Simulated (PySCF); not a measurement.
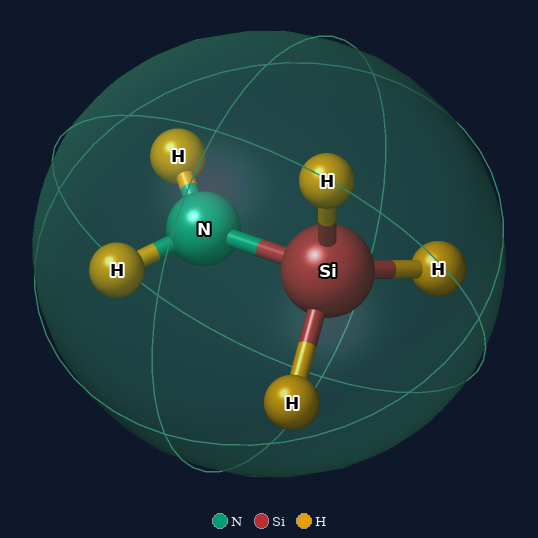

The ellipsoid shows the static dipole polarisability: its half-axes are proportional to the principal values. Geometry: a frame of a GFN2-xTB molecular-dynamics simulation, not a minimum. Method: PBE0/def2-SVPD (PySCF 2.14.0).

> How large and how anisotropic is the polarisability?

Principal values 36.7, 38.0, 40.7 bohr³; mean 38.5 bohr³ (5.70 Å³); anisotropy 3.6 bohr³, so the longest axis is 1.11 times the shortest.

Cost: the TDDFT PBE0/def2-SVPD run behind this (7 atoms in its input) needed 4.9 s of wall time on one thread of AMD EPYC, with a peak memory of 0.37 GiB. The host was shared with other jobs.
